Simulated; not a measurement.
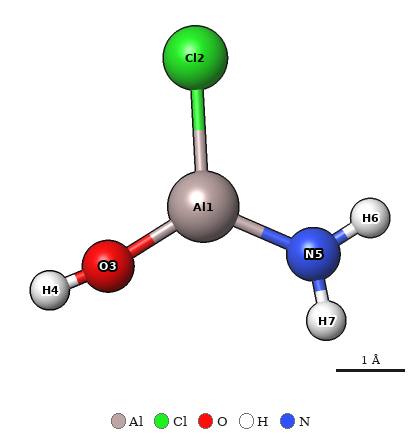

The input geometry (ball-and-stick view, seen on its broad side; atoms are numbered from 1 in the order of the input). Sticks mark near contacts.

Run report: AlNH₃ClO, molecular dynamics (part 1 of 4)

The run: molecular dynamics of AlNH₃ClO. Method and program: RHF/6-31G.

It belongs to a series of runs on one base structure; here: dynamics from the start. Figures and captions count atoms from 1; the log counts them from 0 in places.

Input file
```yaml
crystal:
  periodic: [false, false, false]
  atoms:
    - { symbol: Al, position_ang: [-0.088746, -0.183025, -0.071731] }
    - { symbol: Cl, position_ang: [-0.146286, -0.294478, 2.118231] }
    - { symbol: O, position_ang: [1.374576, -0.286538, -0.849351] }
    - { symbol: H, position_ang: [2.25709, -0.359965, -1.14298] }
    - { symbol: "N", position_ang: [-1.644325, 0.015749, -0.884904] }
    - { symbol: H, position_ang: [-2.517941, 0.08351, -0.411078] }
    - { symbol: H, position_ang: [-1.757567, 0.072846, -1.873086] }
basis:
  gaussian: { orbitals: "6-31G" }
hamiltonian:
  xc: hf
md:
  timestep: 0.5
  n_steps: 250
  ensemble: nve
  temperature: 1000.0
  initial_velocities: maxwell_boltzmann
  seed: 435575
```

Machine: 1 thread of Arm Neoverse V1, 24 GiB of memory available, shared host.

Launch command:
```bash
dft run input.yaml --threads 1 --pin off --max-ram 2048MiB --backend cpu --events-out ev --progress --plain --runs-dir out
```

What the program printed
```
Engine: dft, aarch64-unknown-linux-gnu
Functional definition: HF
  exchange = exact_x
  correlation = 0
635 factors; integrals over basis functions are off by at most 1.7e-4 eV
mean field evaluation 1: about -22650.5954 eV, gradient 4.4e1 eV
mean field evaluation 2: about -22650.6492 eV, gradient 4.4e1 eV
mean field evaluation 4: about -22654.3611 eV, gradient 2.1e0 eV
mean field evaluation 8: about -22654.3920 eV, gradient 9.9e-2 eV
mean field -22654.39202810 eV, -832.5335513344 hartree, gradient 6.0e-5 eV, S^2 0.000000; 0 other end points of the search recorded, 0 dependent functions left out
the calculation of the forces begins
reference -22654.39202810 eV, -832.5335513344 hartree; 24, 24 occupied and 26, 26 virtual orbitals, 635 factors
md step     0: t =     0.00 fs  T =  1000.0 K  F+E_penalty+E_count = -22654.39202810 eV  E_kin = 0.646300 eV  conserved = -22653.74572811 eV  (35 SCF iters)
these checks for a lower state are left out or cut short: starts, cluster_reference, orbital_swaps, neighbouring_geometries, increment
635 factors; integrals over basis functions are off by at most 1.7e-4 eV
mean field evaluation 16: about -22654.3771 eV, gradient 8.7e-4 eV
mean field -22654.37713330 eV, -832.5330039605 hartree, gradient 6.4e-6 eV, S^2 0.000000; 0 other end points of the search recorded, 0 dependent functions left out
the calculation of the forces begins
reference -22654.37713330 eV, -832.5330039605 hartree; 24, 24 occupied and 26, 26 virtual orbitals, 635 factors
md step     1: t =     0.50 fs  T =   977.8 K  F+E_penalty+E_count = -22654.37713330 eV  E_kin = 0.631961 eV  conserved = -22653.74517277 eV  (36 SCF iters)
[... from here on the SCF iterations and repeated set-up lines of each step are left out, up to the last step ...]
md step     2: t =     1.00 fs  T =   923.2 K  F+E_penalty+E_count = -22654.34058949 eV  E_kin = 0.596646 eV  conserved = -22653.74394375 eV  (36 SCF iters)
md step     3: t =     1.50 fs  T =   863.5 K  F+E_penalty+E_count = -22654.30088932 eV  E_kin = 0.558050 eV  conserved = -22653.74283918 eV  (36 SCF iters)
md step     4: t =     2.00 fs  T =   823.5 K  F+E_penalty+E_count = -22654.27478594 eV  E_kin = 0.532242 eV  conserved = -22653.74254412 eV  (36 SCF iters)
md step     5: t =     2.50 fs  T =   810.9 K  F+E_penalty+E_count = -22654.26714134 eV  E_kin = 0.524076 eV  conserved = -22653.74306501 eV  (36 SCF iters)
md step     6: t =     3.00 fs  T =   814.9 K  F+E_penalty+E_count = -22654.27054669 eV  E_kin = 0.526695 eV  conserved = -22653.74385164 eV  (36 SCF iters)
md step     7: t =     3.50 fs  T =   818.1 K  F+E_penalty+E_count = -22654.27313065 eV  E_kin = 0.528720 eV  conserved = -22653.74441017 eV  (36 SCF iters)
md step     8: t =     4.00 fs  T =   806.8 K  F+E_penalty+E_count = -22654.26605322 eV  E_kin = 0.521439 eV  conserved = -22653.74461388 eV  (35 SCF iters)
md step     9: t =     4.50 fs  T =   775.8 K  F+E_penalty+E_count = -22654.24591518 eV  E_kin = 0.501377 eV  conserved = -22653.74453788 eV  (36 SCF iters)
md step    10: t =     5.00 fs  T =   726.8 K  F+E_penalty+E_count = -22654.21398472 eV  E_kin = 0.469762 eV  conserved = -22653.74422282 eV  (36 SCF iters)
md step    11: t =     5.50 fs  T =   668.1 K  F+E_penalty+E_count = -22654.17549360 eV  E_kin = 0.431822 eV  conserved = -22653.74367200 eV  (37 SCF iters)
md step    12: t =     6.00 fs  T =   612.9 K  F+E_penalty+E_count = -22654.13915351 eV  E_kin = 0.396111 eV  conserved = -22653.74304255 eV  (37 SCF iters)
md step    13: t =     6.50 fs  T =   575.0 K  F+E_penalty+E_count = -22654.11438005 eV  E_kin = 0.371641 eV  conserved = -22653.74273880 eV  (37 SCF iters)
md step    14: t =     7.00 fs  T =   560.4 K  F+E_penalty+E_count = -22654.10529066 eV  E_kin = 0.362175 eV  conserved = -22653.74311608 eV  (37 SCF iters)
md step    15: t =     7.50 fs  T =   559.9 K  F+E_penalty+E_count = -22654.10587419 eV  E_kin = 0.361868 eV  conserved = -22653.74400611 eV  (37 SCF iters)
md step    16: t =     8.00 fs  T =   554.0 K  F+E_penalty+E_count = -22654.10278934 eV  E_kin = 0.358076 eV  conserved = -22653.74471367 eV  (36 SCF iters)
md step    17: t =     8.50 fs  T =   527.4 K  F+E_penalty+E_count = -22654.08551563 eV  E_kin = 0.340864 eV  conserved = -22653.74465186 eV  (36 SCF iters)
md step    18: t =     9.00 fs  T =   481.0 K  F+E_penalty+E_count = -22654.05479568 eV  E_kin = 0.310860 eV  conserved = -22653.74393561 eV  (36 SCF iters)
md step    19: t =     9.50 fs  T =   429.8 K  F+E_penalty+E_count = -22654.02100113 eV  E_kin = 0.277760 eV  conserved = -22653.74324151 eV  (60 SCF iters)
md step    20: t =    10.00 fs  T =   388.9 K  F+E_penalty+E_count = -22653.99444842 eV  E_kin = 0.251373 eV  conserved = -22653.74307493 eV  (36 SCF iters)
md step    21: t =    10.50 fs  T =   363.1 K  F+E_penalty+E_count = -22653.97796743 eV  E_kin = 0.234643 eV  conserved = -22653.74332394 eV  (36 SCF iters)
md step    22: t =    11.00 fs  T =   347.5 K  F+E_penalty+E_count = -22653.96813945 eV  E_kin = 0.224571 eV  conserved = -22653.74356809 eV  (37 SCF iters)
md step    23: t =    11.50 fs  T =   336.7 K  F+E_penalty+E_count = -22653.96121092 eV  E_kin = 0.217618 eV  conserved = -22653.74359281 eV  (37 SCF iters)
md step    24: t =    12.00 fs  T =   329.5 K  F+E_penalty+E_count = -22653.95642810 eV  E_kin = 0.212927 eV  conserved = -22653.74350063 eV  (37 SCF iters)
md step    25: t =    12.50 fs  T =   327.0 K  F+E_penalty+E_count = -22653.95481964 eV  E_kin = 0.211324 eV  conserved = -22653.74349547 eV  (38 SCF iters)
md step    26: t =    13.00 fs  T =   329.0 K  F+E_penalty+E_count = -22653.95632169 eV  E_kin = 0.212656 eV  conserved = -22653.74366546 eV  (36 SCF iters)
md step    27: t =    13.50 fs  T =   332.0 K  F+E_penalty+E_count = -22653.95848833 eV  E_kin = 0.214578 eV  conserved = -22653.74391081 eV  (37 SCF iters)
md step    28: t =    14.00 fs  T =   331.0 K  F+E_penalty+E_count = -22653.95794690 eV  E_kin = 0.213925 eV  conserved = -22653.74402178 eV  (37 SCF iters)
md step    29: t =    14.50 fs  T =   324.2 K  F+E_penalty+E_count = -22653.95341167 eV  E_kin = 0.209540 eV  conserved = -22653.74387131 eV  (37 SCF iters)
md step    30: t =    15.00 fs  T =   315.4 K  F+E_penalty+E_count = -22653.94739894 eV  E_kin = 0.203813 eV  conserved = -22653.74358551 eV  (37 SCF iters)
md step    31: t =    15.50 fs  T =   310.8 K  F+E_penalty+E_count = -22653.94432320 eV  E_kin = 0.200872 eV  conserved = -22653.74345140 eV  (37 SCF iters)
md step    32: t =    16.00 fs  T =   313.9 K  F+E_penalty+E_count = -22653.94644914 eV  E_kin = 0.202880 eV  conserved = -22653.74356931 eV  (37 SCF iters)
md step    33: t =    16.50 fs  T =   323.0 K  F+E_penalty+E_count = -22653.95246092 eV  E_kin = 0.208735 eV  conserved = -22653.74372593 eV  (37 SCF iters)
md step    34: t =    17.00 fs  T =   334.9 K  F+E_penalty+E_count = -22653.96020867 eV  E_kin = 0.216455 eV  conserved = -22653.74375345 eV  (37 SCF iters)
md step    35: t =    17.50 fs  T =   348.3 K  F+E_penalty+E_count = -22653.96889462 eV  E_kin = 0.225102 eV  conserved = -22653.74379239 eV  (37 SCF iters)
md step    36: t =    18.00 fs  T =   361.0 K  F+E_penalty+E_count = -22653.97730180 eV  E_kin = 0.233302 eV  conserved = -22653.74399991 eV  (37 SCF iters)
md step    37: t =    18.50 fs  T =   367.7 K  F+E_penalty+E_count = -22653.98188852 eV  E_kin = 0.237663 eV  conserved = -22653.74422526 eV  (37 SCF iters)
md step    38: t =    19.00 fs  T =   363.3 K  F+E_penalty+E_count = -22653.97901934 eV  E_kin = 0.234829 eV  conserved = -22653.74419009 eV  (37 SCF iters)
md step    39: t =    19.50 fs  T =   348.4 K  F+E_penalty+E_count = -22653.96897432 eV  E_kin = 0.225142 eV  conserved = -22653.74383227 eV  (36 SCF iters)
md step    40: t =    20.00 fs  T =   330.5 K  F+E_penalty+E_count = -22653.95693393 eV  E_kin = 0.213580 eV  conserved = -22653.74335440 eV  (37 SCF iters)
md step    41: t =    20.50 fs  T =   320.3 K  F+E_penalty+E_count = -22653.95002583 eV  E_kin = 0.206986 eV  conserved = -22653.74304028 eV  (37 SCF iters)
md step    42: t =    21.00 fs  T =   324.8 K  F+E_penalty+E_count = -22653.95300490 eV  E_kin = 0.209924 eV  conserved = -22653.74308125 eV  (37 SCF iters)
md step    43: t =    21.50 fs  T =   343.1 K  F+E_penalty+E_count = -22653.96526631 eV  E_kin = 0.221771 eV  conserved = -22653.74349572 eV  (37 SCF iters)
md step    44: t =    22.00 fs  T =   365.9 K  F+E_penalty+E_count = -22653.98057113 eV  E_kin = 0.236457 eV  conserved = -22653.74411367 eV  (37 SCF iters)
md step    45: t =    22.50 fs  T =   379.3 K  F+E_penalty+E_count = -22653.98974570 eV  E_kin = 0.245126 eV  conserved = -22653.74461996 eV  (37 SCF iters)
md step    46: t =    23.00 fs  T =   372.7 K  F+E_penalty+E_count = -22653.98554958 eV  E_kin = 0.240852 eV  conserved = -22653.74469713 eV  (37 SCF iters)
md step    47: t =    23.50 fs  T =   345.3 K  F+E_penalty+E_count = -22653.96740887 eV  E_kin = 0.223162 eV  conserved = -22653.74424644 eV  (37 SCF iters)
md step    48: t =    24.00 fs  T =   308.2 K  F+E_penalty+E_count = -22653.94272461 eV  E_kin = 0.199211 eV  conserved = -22653.74351343 eV  (37 SCF iters)
md step    49: t =    24.50 fs  T =   278.7 K  F+E_penalty+E_count = -22653.92305305 eV  E_kin = 0.180114 eV  conserved = -22653.74293919 eV  (37 SCF iters)
md step    50: t =    25.00 fs  T =   270.0 K  F+E_penalty+E_count = -22653.91736860 eV  E_kin = 0.174504 eV  conserved = -22653.74286446 eV  (37 SCF iters)
md step    51: t =    25.50 fs  T =   283.8 K  F+E_penalty+E_count = -22653.92677242 eV  E_kin = 0.183424 eV  conserved = -22653.74334809 eV  (37 SCF iters)
md step    52: t =    26.00 fs  T =   308.7 K  F+E_penalty+E_count = -22653.94360495 eV  E_kin = 0.199483 eV  conserved = -22653.74412199 eV  (59 SCF iters)
md step    53: t =    26.50 fs  T =   326.4 K  F+E_penalty+E_count = -22653.95567459 eV  E_kin = 0.210967 eV  conserved = -22653.74470736 eV  (36 SCF iters)
md step    54: t =    27.00 fs  T =   323.2 K  F+E_penalty+E_count = -22653.95360762 eV  E_kin = 0.208871 eV  conserved = -22653.74473635 eV  (37 SCF iters)
md step    55: t =    27.50 fs  T =   297.6 K  F+E_penalty+E_count = -22653.93652357 eV  E_kin = 0.192320 eV  conserved = -22653.74420377 eV  (37 SCF iters)
md step    56: t =    28.00 fs  T =   261.3 K  F+E_penalty+E_count = -22653.91231268 eV  E_kin = 0.168905 eV  conserved = -22653.74340727 eV  (37 SCF iters)
md step    57: t =    28.50 fs  T =   232.8 K  F+E_penalty+E_count = -22653.89319971 eV  E_kin = 0.150479 eV  conserved = -22653.74272043 eV  (36 SCF iters)
md step    58: t =    29.00 fs  T =   228.2 K  F+E_penalty+E_count = -22653.88989681 eV  E_kin = 0.147471 eV  conserved = -22653.74242562 eV  (37 SCF iters)
md step    59: t =    29.50 fs  T =   254.4 K  F+E_penalty+E_count = -22653.90703979 eV  E_kin = 0.164388 eV  conserved = -22653.74265135 eV  (36 SCF iters)
md step    60: t =    30.00 fs  T =   306.0 K  F+E_penalty+E_count = -22653.94109783 eV  E_kin = 0.197747 eV  conserved = -22653.74335110 eV  (36 SCF iters)
md step    61: t =    30.50 fs  T =   366.6 K  F+E_penalty+E_count = -22653.98119976 eV  E_kin = 0.236918 eV  conserved = -22653.74428197 eV  (37 SCF iters)
md step    62: t =    31.00 fs  T =   414.9 K  F+E_penalty+E_count = -22654.01313931 eV  E_kin = 0.268124 eV  conserved = -22653.74501509 eV  (37 SCF iters)
md step    63: t =    31.50 fs  T =   434.9 K  F+E_penalty+E_count = -22654.02615005 eV  E_kin = 0.281074 eV  conserved = -22653.74507570 eV  (37 SCF iters)
md step    64: t =    32.00 fs  T =   426.6 K  F+E_penalty+E_count = -22654.02001315 eV  E_kin = 0.275741 eV  conserved = -22653.74427186 eV  (37 SCF iters)
md step    65: t =    32.50 fs  T =   409.2 K  F+E_penalty+E_count = -22654.00748466 eV  E_kin = 0.264458 eV  conserved = -22653.74302643 eV  (37 SCF iters)
md step    66: t =    33.00 fs  T =   410.4 K  F+E_penalty+E_count = -22654.00751659 eV  E_kin = 0.265262 eV  conserved = -22653.74225455 eV  (37 SCF iters)
md step    67: t =    33.50 fs  T =   447.2 K  F+E_penalty+E_count = -22654.03162061 eV  E_kin = 0.289002 eV  conserved = -22653.74261872 eV  (37 SCF iters)
md step    68: t =    34.00 fs  T =   511.2 K  F+E_penalty+E_count = -22654.07426892 eV  E_kin = 0.330410 eV  conserved = -22653.74385928 eV  (37 SCF iters)
md step    69: t =    34.50 fs  T =   575.0 K  F+E_penalty+E_count = -22654.11669227 eV  E_kin = 0.371643 eV  conserved = -22653.74504906 eV  (37 SCF iters)
md step    70: t =    35.00 fs  T =   611.2 K  F+E_penalty+E_count = -22654.14050002 eV  E_kin = 0.395042 eV  conserved = -22653.74545753 eV  (37 SCF iters)
md step    71: t =    35.50 fs  T =   609.4 K  F+E_penalty+E_count = -22654.13886893 eV  E_kin = 0.393857 eV  conserved = -22653.74501232 eV  (36 SCF iters)
md step    72: t =    36.00 fs  T =   578.8 K  F+E_penalty+E_count = -22654.11817931 eV  E_kin = 0.374076 eV  conserved = -22653.74410345 eV  (37 SCF iters)
md step    73: t =    36.50 fs  T =   540.3 K  F+E_penalty+E_count = -22654.09238424 eV  E_kin = 0.349182 eV  conserved = -22653.74320220 eV  (37 SCF iters)
md step    74: t =    37.00 fs  T =   515.2 K  F+E_penalty+E_count = -22654.07563906 eV  E_kin = 0.332984 eV  conserved = -22653.74265533 eV  (36 SCF iters)
md step    75: t =    37.50 fs  T =   516.7 K  F+E_penalty+E_count = -22654.07661480 eV  E_kin = 0.333970 eV  conserved = -22653.74264432 eV  (36 SCF iters)
md step    76: t =    38.00 fs  T =   545.1 K  F+E_penalty+E_count = -22654.09547104 eV  E_kin = 0.352287 eV  conserved = -22653.74318430 eV  (37 SCF iters)
md step    77: t =    38.50 fs  T =   587.3 K  F+E_penalty+E_count = -22654.12366958 eV  E_kin = 0.379572 eV  conserved = -22653.74409729 eV  (37 SCF iters)
md step    78: t =    39.00 fs  T =   622.0 K  F+E_penalty+E_count = -22654.14701313 eV  E_kin = 0.402031 eV  conserved = -22653.74498230 eV  (37 SCF iters)
md step    79: t =    39.50 fs  T =   629.5 K  F+E_penalty+E_count = -22654.15212375 eV  E_kin = 0.406827 eV  conserved = -22653.74529678 eV  (37 SCF iters)
md step    80: t =    40.00 fs  T =   603.5 K  F+E_penalty+E_count = -22654.13472729 eV  E_kin = 0.390048 eV  conserved = -22653.74467958 eV  (37 SCF iters)
md step    81: t =    40.50 fs  T =   559.0 K  F+E_penalty+E_count = -22654.10467822 eV  E_kin = 0.361282 eV  conserved = -22653.74339614 eV  (36 SCF iters)
md step    82: t =    41.00 fs  T =   524.7 K  F+E_penalty+E_count = -22654.08147966 eV  E_kin = 0.339116 eV  conserved = -22653.74236379 eV  (36 SCF iters)
md step    83: t =    41.50 fs  T =   523.3 K  F+E_penalty+E_count = -22654.08061712 eV  E_kin = 0.338224 eV  conserved = -22653.74239315 eV  (37 SCF iters)
md step    84: t =    42.00 fs  T =   554.6 K  F+E_penalty+E_count = -22654.10179307 eV  E_kin = 0.358416 eV  conserved = -22653.74337700 eV  (37 SCF iters)
md step    85: t =    42.50 fs  T =   597.1 K  F+E_penalty+E_count = -22654.13037804 eV  E_kin = 0.385913 eV  conserved = -22653.74446459 eV  (59 SCF iters)
md step    86: t =    43.00 fs  T =   626.4 K  F+E_penalty+E_count = -22654.14975024 eV  E_kin = 0.404822 eV  conserved = -22653.74492785 eV  (36 SCF iters)
md step    87: t =    43.50 fs  T =   630.8 K  F+E_penalty+E_count = -22654.15234289 eV  E_kin = 0.407689 eV  conserved = -22653.74465366 eV  (36 SCF iters)
md step    88: t =    44.00 fs  T =   615.6 K  F+E_penalty+E_count = -22654.14186432 eV  E_kin = 0.397886 eV  conserved = -22653.74397788 eV  (36 SCF iters)
md step    89: t =    44.50 fs  T =   596.0 K  F+E_penalty+E_count = -22654.12853056 eV  E_kin = 0.385215 eV  conserved = -22653.74331557 eV  (37 SCF iters)
md step    90: t =    45.00 fs  T =   587.5 K  F+E_penalty+E_count = -22654.12265248 eV  E_kin = 0.379701 eV  conserved = -22653.74295146 eV  (37 SCF iters)
md step    91: t =    45.50 fs  T =   598.8 K  F+E_penalty+E_count = -22654.12999076 eV  E_kin = 0.386988 eV  conserved = -22653.74300280 eV  (37 SCF iters)
md step    92: t =    46.00 fs  T =   628.7 K  F+E_penalty+E_count = -22654.14976642 eV  E_kin = 0.406337 eV  conserved = -22653.74342954 eV  (37 SCF iters)
md step    93: t =    46.50 fs  T =   667.3 K  F+E_penalty+E_count = -22654.17530949 eV  E_kin = 0.431275 eV  conserved = -22653.74403400 eV  (37 SCF iters)
md step    94: t =    47.00 fs  T =   700.6 K  F+E_penalty+E_count = -22654.19728185 eV  E_kin = 0.452791 eV  conserved = -22653.74449127 eV  (37 SCF iters)
md step    95: t =    47.50 fs  T =   718.3 K  F+E_penalty+E_count = -22654.20872603 eV  E_kin = 0.464211 eV  conserved = -22653.74451547 eV  (36 SCF iters)
md step    96: t =    48.00 fs  T =   719.7 K  F+E_penalty+E_count = -22654.20927746 eV  E_kin = 0.465156 eV  conserved = -22653.74412141 eV  (36 SCF iters)
md step    97: t =    48.50 fs  T =   713.5 K  F+E_penalty+E_count = -22654.20479064 eV  E_kin = 0.461106 eV  conserved = -22653.74368514 eV  (36 SCF iters)
md step    98: t =    49.00 fs  T =   709.0 K  F+E_penalty+E_count = -22654.20181983 eV  E_kin = 0.458247 eV  conserved = -22653.74357300 eV  (36 SCF iters)
md step    99: t =    49.50 fs  T =   709.5 K  F+E_penalty+E_count = -22654.20228623 eV  E_kin = 0.458531 eV  conserved = -22653.74375498 eV  (37 SCF iters)
md step   100: t =    50.00 fs  T =   711.2 K  F+E_penalty+E_count = -22654.20361923 eV  E_kin = 0.459651 eV  conserved = -22653.74396831 eV  (37 SCF iters)
md step   101: t =    50.50 fs  T =   709.1 K  F+E_penalty+E_count = -22654.20239933 eV  E_kin = 0.458321 eV  conserved = -22653.74407826 eV  (37 SCF iters)
md step   102: t =    51.00 fs  T =   700.2 K  F+E_penalty+E_count = -22654.19661170 eV  E_kin = 0.452526 eV  conserved = -22653.74408571 eV  (37 SCF iters)
md step   103: t =    51.50 fs  T =   683.8 K  F+E_penalty+E_count = -22654.18595237 eV  E_kin = 0.441964 eV  conserved = -22653.74398835 eV  (36 SCF iters)
md step   104: t =    52.00 fs  T =   662.3 K  F+E_penalty+E_count = -22654.17184782 eV  E_kin = 0.428042 eV  conserved = -22653.74380559 eV  (36 SCF iters)
md step   105: t =    52.50 fs  T =   639.6 K  F+E_penalty+E_count = -22654.15702854 eV  E_kin = 0.413395 eV  conserved = -22653.74363351 eV  (36 SCF iters)
md step   106: t =    53.00 fs  T =   619.6 K  F+E_penalty+E_count = -22654.14405032 eV  E_kin = 0.400464 eV  conserved = -22653.74358657 eV  (35 SCF iters)
md step   107: t =    53.50 fs  T =   603.2 K  F+E_penalty+E_count = -22654.13358131 eV  E_kin = 0.389874 eV  conserved = -22653.74370701 eV  (36 SCF iters)
md step   108: t =    54.00 fs  T =   587.8 K  F+E_penalty+E_count = -22654.12379173 eV  E_kin = 0.379869 eV  conserved = -22653.74392270 eV  (37 SCF iters)
md step   109: t =    54.50 fs  T =   568.6 K  F+E_penalty+E_count = -22654.11152080 eV  E_kin = 0.367463 eV  conserved = -22653.74405804 eV  (37 SCF iters)
md step   110: t =    55.00 fs  T =   543.2 K  F+E_penalty+E_count = -22654.09498209 eV  E_kin = 0.351060 eV  conserved = -22653.74392229 eV  (36 SCF iters)
md step   111: t =    55.50 fs  T =   515.3 K  F+E_penalty+E_count = -22654.07651305 eV  E_kin = 0.333012 eV  conserved = -22653.74350130 eV  (37 SCF iters)
md step   112: t =    56.00 fs  T =   494.2 K  F+E_penalty+E_count = -22654.06250759 eV  E_kin = 0.319398 eV  conserved = -22653.74310929 eV  (37 SCF iters)
md step   113: t =    56.50 fs  T =   488.1 K  F+E_penalty+E_count = -22654.05863422 eV  E_kin = 0.315445 eV  conserved = -22653.74318898 eV  (36 SCF iters)
md step   114: t =    57.00 fs  T =   494.7 K  F+E_penalty+E_count = -22654.06353869 eV  E_kin = 0.319743 eV  conserved = -22653.74379581 eV  (36 SCF iters)
md step   115: t =    57.50 fs  T =   501.0 K  F+E_penalty+E_count = -22654.06823588 eV  E_kin = 0.323811 eV  conserved = -22653.74442511 eV  (35 SCF iters)
md step   116: t =    58.00 fs  T =   493.3 K  F+E_penalty+E_count = -22654.06337833 eV  E_kin = 0.318847 eV  conserved = -22653.74453120 eV  (37 SCF iters)
md step   117: t =    58.50 fs  T =   468.9 K  F+E_penalty+E_count = -22654.04714914 eV  E_kin = 0.303061 eV  conserved = -22653.74408853 eV  (36 SCF iters)
md step   118: t =    59.00 fs  T =   436.9 K  F+E_penalty+E_count = -22654.02587936 eV  E_kin = 0.282363 eV  conserved = -22653.74351595 eV  (59 SCF iters)
md step   119: t =    59.50 fs  T =   410.0 K  F+E_penalty+E_count = -22654.00818206 eV  E_kin = 0.264998 eV  conserved = -22653.74318449 eV  (37 SCF iters)
md step   120: t =    60.00 fs  T =   396.5 K  F+E_penalty+E_count = -22653.99939339 eV  E_kin = 0.256239 eV  conserved = -22653.74315397 eV  (37 SCF iters)
```

Run time: the run behind this (7 atoms in its input) needed 4.2 min of wall time on one thread of Arm Neoverse V1. The machine was shared, so the time is rough. The program was a development build.
